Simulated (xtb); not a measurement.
**Run report: GaBNH4BrO, energy and gradient calculation**

GaBNH4BrO, SMILES OB[NH][GaH][Br], computed with GFN-FF (xtb 6.7.1).

The geometry comes from this level: GFN2-xTB.

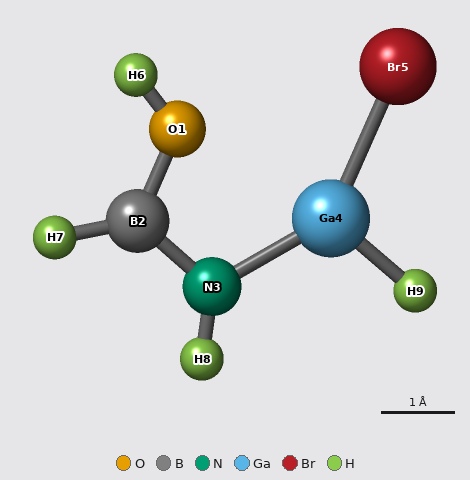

The structure as given in the input (ball-and-stick view, seen at a tilt; atoms are numbered from 1 in the order of the input). Sticks mark near contacts.

Input file (geom.xyz):
```
9

O     -0.30646     1.17446     0.56850
B      0.02951     0.04246     1.28433
N      0.28251    -0.98775     0.37771
Ga     0.04707    -0.33936    -1.38310
Br    -0.48462     1.53696    -2.57918
H     -0.50914     1.98142     1.04279
H      0.08158     0.00245     2.45426
H      0.54901    -1.92288     0.64859
H      0.31054    -1.48775    -2.41391
```

Launch command:
```bash
xtb --grad -c 0 --gfnff -- geom.xyz > xtb.out
```

Log:
```
* xtb version 6.7.1
   ID    Z sym.   atoms
    1    8 O      1
    2    5 B      2
    3    7 N      3
    4   31 Ga     4
    5   35 Br     5
    6    1 H      6-9

           -------------------------------------------------
          |                Calculation Setup                |
           -------------------------------------------------

          program call               : xtb --grad -c 0 --gfnff -- geom.xyz
          coordinate file            : geom.xyz
          omp threads                :                     1

molecular fragmentation (1/2 indicates fragments):
111111212
# atoms in fragment 1/2:     7     2
 fragment masses (1/2) :      192.46        2.02
CMA distance (Bohr)    :   3.715
constraining FC (au)   :  0.0500

          ==================== Thresholds ====================
          CN  :   150.00000
          rep :   500.00000
          disp:  2500.00000
          HB1 :   250.00000
          HB2 :   450.00000

          Pauling EN used:
          Z : 1  EN :  2.20
          Z : 5  EN :  2.04
          Z : 7  EN :  3.04
          Z : 8  EN :  3.44
          Z :31  EN :  1.81
          Z :35  EN :  2.96
          electric field strengths (au): 0.000

           -------------------------------------------------
          |           Force Field Initialization            |
           -------------------------------------------------

          distances ...
          ----------------------------------------
          generating topology and atomic info file ...
          pair mat ...
          computing topology distances matrix with Floyd-Warshall algo ...
          making topology EEQ charges ...
          #fragments for EEQ constrain: 1
          ----------------------------------------
          generating topology and atomic info file ...
          pair mat ...
          computing topology distances matrix with Floyd-Warshall algo ...
          making topology EEQ charges ...
          #fragments for EEQ constrain: 1
          rings ...
          # BATM   32
          # H in HB   4

  atom   neighbors  erfCN metchar sp-hybrid imet pi  qest     coordinates
    1  O       2    2.13   0.00         3    0    1  -0.436   -0.579125    2.219408    1.074309
    2  B       3    2.95   0.06         2    0    1   0.180    0.055766    0.080238    2.427032
    3  N       3    2.78   0.00         2    0    1  -0.213    0.533867   -1.866577    0.713768
    4  Ga      3    3.12   0.29         2    1    0   0.070    0.088949   -0.641297   -2.613680
    5  Br      1    0.97   0.00         0    0    0  -0.055   -0.915799    2.904433   -4.873944
    6  H       1    0.97   0.00         0    0    0   0.240   -0.962135    3.744341    1.970588
    7  H       1    0.96   0.01         0    0    0   0.038    0.154164    0.004630    4.637879
    8  H       1    0.98   0.00         0    0    0   0.129    1.037479   -3.633717    1.225657
    9  H       1    0.96   0.01         0    0    0   0.048    0.586836   -2.811440   -4.561629

          #atoms :   9
          #bonds :   8
          #angl  :   10
          #tors  :   12
          #nmol  :   1
          #optfrag :   1
           -------------------------------------------------
          |                   G F N - F F                   |
          |          A general generic force-field          |
          |                  Version 1.0.3                  |
           -------------------------------------------------
          Number of HB bonds (bound hydrogen)     48
          Number of HB bonds (unbound hydrogen)   24
          Number of XB bonds                      10

 E+G (total)                   0 d,  0 h,  0 min,  0.000 sec
 distance/D3 list               ...        0 min,  0.000 sec (  0.951%)
 non bonded repulsion           ...        0 min,  0.000 sec ( 15.215%)
 dCN                            ...        0 min,  0.000 sec (  4.471%)
 EEQ energy and q               ...        0 min,  0.000 sec (  9.886%)
 D3                             ...        0 min,  0.000 sec ( 12.321%)
 EEQ gradient                   ...        0 min,  0.000 sec (  2.818%)
 bonds                          ...        0 min,  0.000 sec (  8.751%)
 bend and torsion               ...        0 min,  0.000 sec ( 11.498%)
 bonded ATM                     ...        0 min,  0.000 sec (  5.679%)
 HB/XB (incl list setup)        ...        0 min,  0.000 sec ( 22.291%)

         :::::::::::::::::::::::::::::::::::::::::::::::::::::
         ::                     SUMMARY                     ::
         :::::::::::::::::::::::::::::::::::::::::::::::::::::
         :: total energy              -0.980007330144 Eh    ::
         :: gradient norm              0.050231011202 Eh/a0 ::
         ::.................................................::
         :: bond energy               -0.964367974888 Eh    ::
         :: angle energy               0.005508751403 Eh    ::
         :: torsion energy             0.000411613305 Eh    ::
         :: repulsion energy           0.063307672136 Eh    ::
         :: electrostat energy        -0.070650330283 Eh    ::
         :: dispersion energy         -0.004204294074 Eh    ::
         :: HB energy                 -0.000000014373 Eh    ::
         :: XB energy                  0.000000000000 Eh    ::
         :: bonded atm energy         -0.010012753369 Eh    ::
         :: external energy            0.000000000000 Eh    ::
         :: add. restraining           0.000000000000 Eh    ::
         :: total charge              -0.000000000000 e     ::
         :::::::::::::::::::::::::::::::::::::::::::::::::::::

           -------------------------------------------------
          |                Property Printout                |
           -------------------------------------------------

molecular dipole:
                 x           y           z       tot (Debye)
 q only:        0.112      -0.360       0.454       1.500

           -------------------------------------------------
          | TOTAL ENERGY               -0.980007330144 Eh   |
          | GRADIENT NORM               0.050231011202 Eh/α |
           -------------------------------------------------
########################################################################
[WARNING] Runtime exception occurred
-1- gfnff_setup: Could not read topology file.
########################################################################

------------------------------------------------------------------------
------------------------------------------------------------------------
 total:
 *  cpu-time:     0 d,  0 h,  0 min,  0.002 sec
 * ratio c/w:     0.999 speedup
 SCF:
 *  cpu-time:     0 d,  0 h,  0 min,  0.000 sec
 * ratio c/w:     0.997 speedup
```

Standard error:
```
normal termination of xtb
```

Summary:

```csv
quantity,value
outcome,converged
total energy,−0.980007 hartree
dispersion energy,−0.004204 hartree
largest force,1.663 eV/Å
dipole moment,1.50 D
hardware,"1 thread of Intel Xeon (Sapphire Rapids), 64 GiB of memory available, shared host"
peak memory,0.07 GiB
```
